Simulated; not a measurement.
Molecular dynamics, with input and output: BNH$_{3}$OF (part 1 of 3)

- system: BNH$_{3}$OF
- method: RKS BHLYP/6-31G

It belongs to a series of runs on one base structure; here: dynamics from the last frame of an earlier run. Figures and captions count atoms from 1; the log counts them from 0 in places.

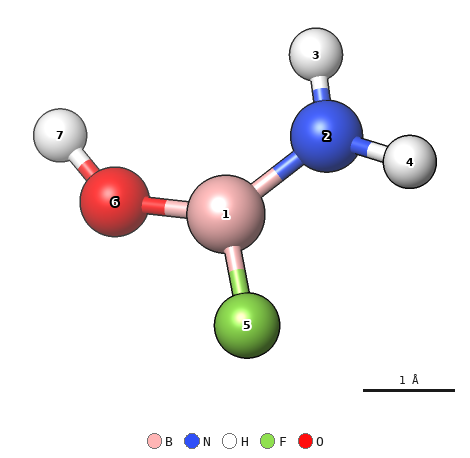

**Figure 1.** The structure as given in the input (ball-and-stick view, seen at a tilt; atoms are numbered from 1 in the order of the input). Bond lengths as drawn: B–F 1.34 Å, B–N 1.40 Å, B–O 1.36 Å, H–N 0.95 to 1.12 Å and H–O 1.02 Å.

Input:
```yaml
crystal:
  periodic: [false, false, false]
  atoms:
    - { symbol: B, position_ang: [-0.022697, -0.052276, 0.029329] }
    - { symbol: "N", position_ang: [-0.245543, -0.130228, 1.414186] }
    - { symbol: H, position_ang: [-1.06711, -0.486446, 1.730414] }
    - { symbol: H, position_ang: [0.628167, -0.047423, 2.110009] }
    - { symbol: F, position_ang: [1.196648, 0.382188, -0.33181] }
    - { symbol: O, position_ang: [-0.901739, -0.158417, -1.006406] }
    - { symbol: H, position_ang: [-1.824232, -0.53897, -1.198652] }
basis:
  gaussian: { orbitals: "6-31G" }
hamiltonian:
  xc: { name: BHLYP }
md:
  timestep: 0.5
  n_steps: 100
  ensemble: nve
  temperature: 300.0
  initial_velocities: maxwell_boltzmann
  seed: 406796
```

Launched with:
```bash
dft run input.yaml --threads 1 --pin off --max-ram 2048MiB --backend cpu --events-out ev --progress --plain --runs-dir out
```

The program's output:
```
Engine: dft, aarch64-unknown-linux-gnu
Functional definition: BHLYP
  parameter a = 0.5
  exchange = (1 - a)*b88_x + a*exact_x
  correlation = lyp_c
559 factors; integrals over basis functions are off by at most 1.7e-4 eV
mean field evaluation 1: about -6971.8735 eV, gradient 5.5e1 eV
mean field evaluation 2: about -6972.2999 eV, gradient 5.3e1 eV
mean field evaluation 4: about -6977.3074 eV, gradient 1.8e0 eV
mean field evaluation 8: about -6977.3108 eV, gradient 3.3e-2 eV
mean field -6977.31081731 eV, -256.4114431449 hartree, gradient 2.8e-5 eV, S^2 0.000000; 0 other end points of the search recorded, 0 dependent functions left out
the calculation of the forces begins
reference -6977.31092903 eV, -256.4114472506 hartree; 16, 16 occupied and 26, 26 virtual orbitals, 559 factors
md step     0: t =     0.00 fs  T =   300.0 K  F+E_penalty+E_count = -6977.31081731 eV  E_kin = 0.193890 eV  conserved = -6977.11692731 eV  (22 SCF iters)
these checks for a lower state are left out or cut short: starts, cluster_reference, orbital_swaps, neighbouring_geometries, increment
559 factors; integrals over basis functions are off by at most 1.7e-4 eV
mean field evaluation 16: about -6977.2653 eV, gradient 1.7e-3 eV
mean field -6977.26320388 eV, -256.4096933838 hartree, gradient 1.2e-5 eV, S^2 0.000000; 0 other end points of the search recorded, 0 dependent functions left out
the calculation of the forces begins
reference -6977.26331549 eV, -256.4096974853 hartree; 16, 16 occupied and 26, 26 virtual orbitals, 559 factors
md step     1: t =     0.50 fs  T =   228.1 K  F+E_penalty+E_count = -6977.26320388 eV  E_kin = 0.147447 eV  conserved = -6977.11575657 eV  (27 SCF iters)
[... from here on the SCF iterations and repeated set-up lines of each step are left out, up to the last step ...]
md step     2: t =     1.00 fs  T =   304.8 K  F+E_penalty+E_count = -6977.31403408 eV  E_kin = 0.197021 eV  conserved = -6977.11701265 eV  (26 SCF iters)
md step     3: t =     1.50 fs  T =   501.3 K  F+E_penalty+E_count = -6977.44396057 eV  E_kin = 0.323977 eV  conserved = -6977.11998387 eV  (26 SCF iters)
md step     4: t =     2.00 fs  T =   747.5 K  F+E_penalty+E_count = -6977.60661373 eV  E_kin = 0.483109 eV  conserved = -6977.12350504 eV  (24 SCF iters)
md step     5: t =     2.50 fs  T =   959.7 K  F+E_penalty+E_count = -6977.74689403 eV  E_kin = 0.620267 eV  conserved = -6977.12662692 eV  (23 SCF iters)
md step     6: t =     3.00 fs  T =  1065.6 K  F+E_penalty+E_count = -6977.81727806 eV  E_kin = 0.688701 eV  conserved = -6977.12857733 eV  (23 SCF iters)
md step     7: t =     3.50 fs  T =  1025.9 K  F+E_penalty+E_count = -6977.79153936 eV  E_kin = 0.663068 eV  conserved = -6977.12847130 eV  (23 SCF iters)
md step     8: t =     4.00 fs  T =   856.5 K  F+E_penalty+E_count = -6977.67894726 eV  E_kin = 0.553537 eV  conserved = -6977.12541059 eV  (23 SCF iters)
md step     9: t =     4.50 fs  T =   644.3 K  F+E_penalty+E_count = -6977.53598362 eV  E_kin = 0.416392 eV  conserved = -6977.11959188 eV  (24 SCF iters)
md step    10: t =     5.00 fs  T =   529.5 K  F+E_penalty+E_count = -6977.45701770 eV  E_kin = 0.342238 eV  conserved = -6977.11477948 eV  (24 SCF iters)
md step    11: t =     5.50 fs  T =   614.4 K  F+E_penalty+E_count = -6977.51374718 eV  E_kin = 0.397056 eV  conserved = -6977.11669132 eV  (24 SCF iters)
md step    12: t =     6.00 fs  T =   854.9 K  F+E_penalty+E_count = -6977.67676181 eV  E_kin = 0.552490 eV  conserved = -6977.12427166 eV  (24 SCF iters)
md step    13: t =     6.50 fs  T =  1086.1 K  F+E_penalty+E_count = -6977.83205375 eV  E_kin = 0.701943 eV  conserved = -6977.13011072 eV  (23 SCF iters)
md step    14: t =     7.00 fs  T =  1166.6 K  F+E_penalty+E_count = -6977.88452954 eV  E_kin = 0.753974 eV  conserved = -6977.13055511 eV  (24 SCF iters)
md step    15: t =     7.50 fs  T =  1067.2 K  F+E_penalty+E_count = -6977.81699688 eV  E_kin = 0.689752 eV  conserved = -6977.12724453 eV  (24 SCF iters)
md step    16: t =     8.00 fs  T =   851.4 K  F+E_penalty+E_count = -6977.67303828 eV  E_kin = 0.550284 eV  conserved = -6977.12275463 eV  (24 SCF iters)
md step    17: t =     8.50 fs  T =   618.9 K  F+E_penalty+E_count = -6977.51887044 eV  E_kin = 0.399995 eV  conserved = -6977.11887521 eV  (24 SCF iters)
md step    18: t =     9.00 fs  T =   459.0 K  F+E_penalty+E_count = -6977.41349919 eV  E_kin = 0.296634 eV  conserved = -6977.11686510 eV  (23 SCF iters)
md step    19: t =     9.50 fs  T =   418.8 K  F+E_penalty+E_count = -6977.38791160 eV  E_kin = 0.270682 eV  conserved = -6977.11722950 eV  (23 SCF iters)
md step    20: t =    10.00 fs  T =   491.4 K  F+E_penalty+E_count = -6977.43690548 eV  E_kin = 0.317577 eV  conserved = -6977.11932803 eV  (24 SCF iters)
md step    21: t =    10.50 fs  T =   628.6 K  F+E_penalty+E_count = -6977.52820619 eV  E_kin = 0.406282 eV  conserved = -6977.12192434 eV  (23 SCF iters)
md step    22: t =    11.00 fs  T =   769.0 K  F+E_penalty+E_count = -6977.62107786 eV  E_kin = 0.496983 eV  conserved = -6977.12409500 eV  (24 SCF iters)
md step    23: t =    11.50 fs  T =   860.2 K  F+E_penalty+E_count = -6977.68142206 eV  E_kin = 0.555949 eV  conserved = -6977.12547263 eV  (23 SCF iters)
md step    24: t =    12.00 fs  T =   870.8 K  F+E_penalty+E_count = -6977.68880321 eV  E_kin = 0.562766 eV  conserved = -6977.12603672 eV  (23 SCF iters)
md step    25: t =    12.50 fs  T =   792.1 K  F+E_penalty+E_count = -6977.63775273 eV  E_kin = 0.511904 eV  conserved = -6977.12584853 eV  (23 SCF iters)
md step    26: t =    13.00 fs  T =   639.6 K  F+E_penalty+E_count = -6977.53780474 eV  E_kin = 0.413384 eV  conserved = -6977.12442096 eV  (24 SCF iters)
md step    27: t =    13.50 fs  T =   463.5 K  F+E_penalty+E_count = -6977.42035891 eV  E_kin = 0.299564 eV  conserved = -6977.12079462 eV  (24 SCF iters)
md step    28: t =    14.00 fs  T =   356.8 K  F+E_penalty+E_count = -6977.34717041 eV  E_kin = 0.230577 eV  conserved = -6977.11659388 eV  (24 SCF iters)
md step    29: t =    14.50 fs  T =   407.5 K  F+E_penalty+E_count = -6977.38032150 eV  E_kin = 0.263346 eV  conserved = -6977.11697563 eV  (24 SCF iters)
md step    30: t =    15.00 fs  T =   600.9 K  F+E_penalty+E_count = -6977.51134569 eV  E_kin = 0.388377 eV  conserved = -6977.12296914 eV  (24 SCF iters)
md step    31: t =    15.50 fs  T =   806.5 K  F+E_penalty+E_count = -6977.64988643 eV  E_kin = 0.521219 eV  conserved = -6977.12866753 eV  (24 SCF iters)
md step    32: t =    16.00 fs  T =   891.2 K  F+E_penalty+E_count = -6977.70557145 eV  E_kin = 0.575951 eV  conserved = -6977.12962041 eV  (26 SCF iters)
md step    33: t =    16.50 fs  T =   818.9 K  F+E_penalty+E_count = -6977.65569251 eV  E_kin = 0.529237 eV  conserved = -6977.12645525 eV  (26 SCF iters)
md step    34: t =    17.00 fs  T =   649.8 K  F+E_penalty+E_count = -6977.54185105 eV  E_kin = 0.419993 eV  conserved = -6977.12185844 eV  (27 SCF iters)
md step    35: t =    17.50 fs  T =   483.5 K  F+E_penalty+E_count = -6977.43083568 eV  E_kin = 0.312486 eV  conserved = -6977.11834966 eV  (26 SCF iters)
md step    36: t =    18.00 fs  T =   398.9 K  F+E_penalty+E_count = -6977.37516475 eV  E_kin = 0.257797 eV  conserved = -6977.11736756 eV  (27 SCF iters)
md step    37: t =    18.50 fs  T =   420.3 K  F+E_penalty+E_count = -6977.39030253 eV  E_kin = 0.271649 eV  conserved = -6977.11865315 eV  (24 SCF iters)
md step    38: t =    19.00 fs  T =   520.7 K  F+E_penalty+E_count = -6977.45733659 eV  E_kin = 0.336520 eV  conserved = -6977.12081638 eV  (26 SCF iters)
md step    39: t =    19.50 fs  T =   650.3 K  F+E_penalty+E_count = -6977.54294560 eV  E_kin = 0.420280 eV  conserved = -6977.12266513 eV  (24 SCF iters)
md step    40: t =    20.00 fs  T =   764.7 K  F+E_penalty+E_count = -6977.61795980 eV  E_kin = 0.494222 eV  conserved = -6977.12373763 eV  (24 SCF iters)
md step    41: t =    20.50 fs  T =   838.1 K  F+E_penalty+E_count = -6977.66569557 eV  E_kin = 0.541641 eV  conserved = -6977.12405482 eV  (24 SCF iters)
md step    42: t =    21.00 fs  T =   863.7 K  F+E_penalty+E_count = -6977.68223208 eV  E_kin = 0.558227 eV  conserved = -6977.12400509 eV  (24 SCF iters)
md step    43: t =    21.50 fs  T =   845.8 K  F+E_penalty+E_count = -6977.67072792 eV  E_kin = 0.546619 eV  conserved = -6977.12410884 eV  (24 SCF iters)
md step    44: t =    22.00 fs  T =   790.5 K  F+E_penalty+E_count = -6977.63477050 eV  E_kin = 0.510885 eV  conserved = -6977.12388580 eV  (24 SCF iters)
md step    45: t =    22.50 fs  T =   717.5 K  F+E_penalty+E_count = -6977.58552158 eV  E_kin = 0.463735 eV  conserved = -6977.12178646 eV  (23 SCF iters)
md step    46: t =    23.00 fs  T =   681.7 K  F+E_penalty+E_count = -6977.55933221 eV  E_kin = 0.440609 eV  conserved = -6977.11872294 eV  (24 SCF iters)
md step    47: t =    23.50 fs  T =   743.6 K  F+E_penalty+E_count = -6977.59977142 eV  E_kin = 0.480566 eV  conserved = -6977.11920583 eV  (24 SCF iters)
md step    48: t =    24.00 fs  T =   886.2 K  F+E_penalty+E_count = -6977.69706063 eV  E_kin = 0.572783 eV  conserved = -6977.12427791 eV  (23 SCF iters)
md step    49: t =    24.50 fs  T =  1002.2 K  F+E_penalty+E_count = -6977.77651900 eV  E_kin = 0.647717 eV  conserved = -6977.12880235 eV  (24 SCF iters)
md step    50: t =    25.00 fs  T =   991.1 K  F+E_penalty+E_count = -6977.76928125 eV  E_kin = 0.640565 eV  conserved = -6977.12871582 eV  (24 SCF iters)
md step    51: t =    25.50 fs  T =   847.4 K  F+E_penalty+E_count = -6977.67244034 eV  E_kin = 0.547706 eV  conserved = -6977.12473395 eV  (24 SCF iters)
md step    52: t =    26.00 fs  T =   653.0 K  F+E_penalty+E_count = -6977.54216356 eV  E_kin = 0.422057 eV  conserved = -6977.12010660 eV  (24 SCF iters)
md step    53: t =    26.50 fs  T =   508.0 K  F+E_penalty+E_count = -6977.44617792 eV  E_kin = 0.328332 eV  conserved = -6977.11784553 eV  (24 SCF iters)
md step    54: t =    27.00 fs  T =   463.6 K  F+E_penalty+E_count = -6977.41837863 eV  E_kin = 0.299655 eV  conserved = -6977.11872404 eV  (24 SCF iters)
md step    55: t =    27.50 fs  T =   502.8 K  F+E_penalty+E_count = -6977.44615480 eV  E_kin = 0.324968 eV  conserved = -6977.12118640 eV  (23 SCF iters)
md step    56: t =    28.00 fs  T =   570.6 K  F+E_penalty+E_count = -6977.49204027 eV  E_kin = 0.368781 eV  conserved = -6977.12325950 eV  (24 SCF iters)
md step    57: t =    28.50 fs  T =   618.2 K  F+E_penalty+E_count = -6977.52344921 eV  E_kin = 0.399527 eV  conserved = -6977.12392267 eV  (24 SCF iters)
md step    58: t =    29.00 fs  T =   628.8 K  F+E_penalty+E_count = -6977.52953839 eV  E_kin = 0.406378 eV  conserved = -6977.12316020 eV  (22 SCF iters)
md step    59: t =    29.50 fs  T =   618.5 K  F+E_penalty+E_count = -6977.52174292 eV  E_kin = 0.399719 eV  conserved = -6977.12202365 eV  (23 SCF iters)
md step    60: t =    30.00 fs  T =   611.4 K  F+E_penalty+E_count = -6977.51746061 eV  E_kin = 0.395125 eV  conserved = -6977.12233552 eV  (23 SCF iters)
md step    61: t =    30.50 fs  T =   603.4 K  F+E_penalty+E_count = -6977.51442617 eV  E_kin = 0.389960 eV  conserved = -6977.12446577 eV  (24 SCF iters)
md step    62: t =    31.00 fs  T =   560.3 K  F+E_penalty+E_count = -6977.48761467 eV  E_kin = 0.362097 eV  conserved = -6977.12551806 eV  (23 SCF iters)
md step    63: t =    31.50 fs  T =   475.2 K  F+E_penalty+E_count = -6977.42971668 eV  E_kin = 0.307151 eV  conserved = -6977.12256520 eV  (23 SCF iters)
md step    64: t =    32.00 fs  T =   416.6 K  F+E_penalty+E_count = -6977.38754652 eV  E_kin = 0.269274 eV  conserved = -6977.11827236 eV  (24 SCF iters)
md step    65: t =    32.50 fs  T =   468.2 K  F+E_penalty+E_count = -6977.42143059 eV  E_kin = 0.302627 eV  conserved = -6977.11880376 eV  (24 SCF iters)
md step    66: t =    33.00 fs  T =   615.5 K  F+E_penalty+E_count = -6977.52205311 eV  E_kin = 0.397782 eV  conserved = -6977.12427096 eV  (24 SCF iters)
md step    67: t =    33.50 fs  T =   743.9 K  F+E_penalty+E_count = -6977.60933014 eV  E_kin = 0.480755 eV  conserved = -6977.12857503 eV  (23 SCF iters)
md step    68: t =    34.00 fs  T =   756.3 K  F+E_penalty+E_count = -6977.61679258 eV  E_kin = 0.488781 eV  conserved = -6977.12801171 eV  (23 SCF iters)
md step    69: t =    34.50 fs  T =   656.8 K  F+E_penalty+E_count = -6977.54828656 eV  E_kin = 0.424471 eV  conserved = -6977.12381575 eV  (24 SCF iters)
md step    70: t =    35.00 fs  T =   531.2 K  F+E_penalty+E_count = -6977.46298291 eV  E_kin = 0.343338 eV  conserved = -6977.11964462 eV  (23 SCF iters)
md step    71: t =    35.50 fs  T =   468.3 K  F+E_penalty+E_count = -6977.42130521 eV  E_kin = 0.302658 eV  conserved = -6977.11864722 eV  (24 SCF iters)
md step    72: t =    36.00 fs  T =   491.2 K  F+E_penalty+E_count = -6977.43831682 eV  E_kin = 0.317470 eV  conserved = -6977.12084704 eV  (24 SCF iters)
md step    73: t =    36.50 fs  T =   555.5 K  F+E_penalty+E_count = -6977.48247257 eV  E_kin = 0.359025 eV  conserved = -6977.12344804 eV  (24 SCF iters)
md step    74: t =    37.00 fs  T =   605.4 K  F+E_penalty+E_count = -6977.51520726 eV  E_kin = 0.391256 eV  conserved = -6977.12395152 eV  (23 SCF iters)
md step    75: t =    37.50 fs  T =   627.3 K  F+E_penalty+E_count = -6977.52773021 eV  E_kin = 0.405420 eV  conserved = -6977.12230986 eV  (23 SCF iters)
md step    76: t =    38.00 fs  T =   652.2 K  F+E_penalty+E_count = -6977.54228512 eV  E_kin = 0.421508 eV  conserved = -6977.12077758 eV  (23 SCF iters)
md step    77: t =    38.50 fs  T =   708.7 K  F+E_penalty+E_count = -6977.57972144 eV  E_kin = 0.458010 eV  conserved = -6977.12171121 eV  (22 SCF iters)
md step    78: t =    39.00 fs  T =   776.3 K  F+E_penalty+E_count = -6977.62651364 eV  E_kin = 0.501751 eV  conserved = -6977.12476244 eV  (23 SCF iters)
md step    79: t =    39.50 fs  T =   794.9 K  F+E_penalty+E_count = -6977.64055776 eV  E_kin = 0.513713 eV  conserved = -6977.12684430 eV  (23 SCF iters)
md step    80: t =    40.00 fs  T =   728.1 K  F+E_penalty+E_count = -6977.59567835 eV  E_kin = 0.470547 eV  conserved = -6977.12513121 eV  (23 SCF iters)
md step    81: t =    40.50 fs  T =   620.1 K  F+E_penalty+E_count = -6977.52113265 eV  E_kin = 0.400793 eV  conserved = -6977.12033933 eV  (24 SCF iters)
md step    82: t =    41.00 fs  T =   573.7 K  F+E_penalty+E_count = -6977.48811554 eV  E_kin = 0.370754 eV  conserved = -6977.11736161 eV  (23 SCF iters)
md step    83: t =    41.50 fs  T =   648.8 K  F+E_penalty+E_count = -6977.53926894 eV  E_kin = 0.419296 eV  conserved = -6977.11997308 eV  (24 SCF iters)
md step    84: t =    42.00 fs  T =   791.6 K  F+E_penalty+E_count = -6977.63703032 eV  E_kin = 0.511593 eV  conserved = -6977.12543729 eV  (24 SCF iters)
md step    85: t =    42.50 fs  T =   886.8 K  F+E_penalty+E_count = -6977.70136766 eV  E_kin = 0.573110 eV  conserved = -6977.12825789 eV  (24 SCF iters)
md step    86: t =    43.00 fs  T =   869.8 K  F+E_penalty+E_count = -6977.68848155 eV  E_kin = 0.562171 eV  conserved = -6977.12631022 eV  (24 SCF iters)
md step    87: t =    43.50 fs  T =   777.1 K  F+E_penalty+E_count = -6977.62411747 eV  E_kin = 0.502259 eV  conserved = -6977.12185811 eV  (23 SCF iters)
md step    88: t =    44.00 fs  T =   699.3 K  F+E_penalty+E_count = -6977.57121793 eV  E_kin = 0.451964 eV  conserved = -6977.11925423 eV  (24 SCF iters)
md step    89: t =    44.50 fs  T =   690.8 K  F+E_penalty+E_count = -6977.56707125 eV  E_kin = 0.446467 eV  conserved = -6977.12060396 eV  (22 SCF iters)
md step    90: t =    45.00 fs  T =   726.6 K  F+E_penalty+E_count = -6977.59303574 eV  E_kin = 0.469570 eV  conserved = -6977.12346527 eV  (23 SCF iters)
md step    91: t =    45.50 fs  T =   747.5 K  F+E_penalty+E_count = -6977.60744581 eV  E_kin = 0.483108 eV  conserved = -6977.12433760 eV  (23 SCF iters)
md step    92: t =    46.00 fs  T =   730.9 K  F+E_penalty+E_count = -6977.59509791 eV  E_kin = 0.472410 eV  conserved = -6977.12268822 eV  (23 SCF iters)
md step    93: t =    46.50 fs  T =   705.3 K  F+E_penalty+E_count = -6977.57659531 eV  E_kin = 0.455818 eV  conserved = -6977.12077694 eV  (24 SCF iters)
md step    94: t =    47.00 fs  T =   706.3 K  F+E_penalty+E_count = -6977.57733957 eV  E_kin = 0.456512 eV  conserved = -6977.12082716 eV  (23 SCF iters)
md step    95: t =    47.50 fs  T =   732.0 K  F+E_penalty+E_count = -6977.59590278 eV  E_kin = 0.473080 eV  conserved = -6977.12282327 eV  (24 SCF iters)
md step    96: t =    48.00 fs  T =   740.8 K  F+E_penalty+E_count = -6977.60370284 eV  E_kin = 0.478785 eV  conserved = -6977.12491772 eV  (23 SCF iters)
md step    97: t =    48.50 fs  T =   691.1 K  F+E_penalty+E_count = -6977.57177101 eV  E_kin = 0.446626 eV  conserved = -6977.12514512 eV  (24 SCF iters)
md step    98: t =    49.00 fs  T =   583.9 K  F+E_penalty+E_count = -6977.50005379 eV  E_kin = 0.377364 eV  conserved = -6977.12268990 eV  (24 SCF iters)
md step    99: t =    49.50 fs  T =   478.1 K  F+E_penalty+E_count = -6977.42807585 eV  E_kin = 0.309023 eV  conserved = -6977.11905285 eV  (23 SCF iters)
these checks for a lower state are left out or cut short: starts, cluster_reference, orbital_swaps, neighbouring_geometries, increment
559 factors; integrals over basis functions are off by at most 1.6e-4 eV
mean field evaluation 608: about -6977.4076 eV, gradient 1.5e0 eV
mean field -6977.41038270 eV, -256.4151021058 hartree, gradient 6.1e-5 eV, S^2 0.000000; 0 other end points of the search recorded, 0 dependent functions left out
the calculation of the forces begins
reference -6977.41049242 eV, -256.4151061376 hartree; 16, 16 occupied and 26, 26 virtual orbitals, 559 factors
559 factors; integrals over basis functions are off by at most 1.6e-4 eV
mean field -6977.41038270 eV, -256.4151021058 hartree, gradient 6.1e-5 eV, S^2 0.000000; 1 other end points of the search recorded, 0 dependent functions left out
the calculation of the forces begins
reference -6977.41049242 eV, -256.4151061376 hartree; 16, 16 occupied and 26, 26 virtual orbitals, 559 factors
md step   100: t =    50.00 fs  T =   452.6 K  F+E_penalty+E_count = -6977.41038270 eV  E_kin = 0.292525 eV  conserved = -6977.11785809 eV  (23 SCF iters)
```

Timing: the BHLYP/6-31G dynamics run behind this (7 atoms in its input) took 1.7 min on one thread of Arm Neoverse V2, with a peak memory of 0.088 GiB. The host was shared, and the program was a development build.
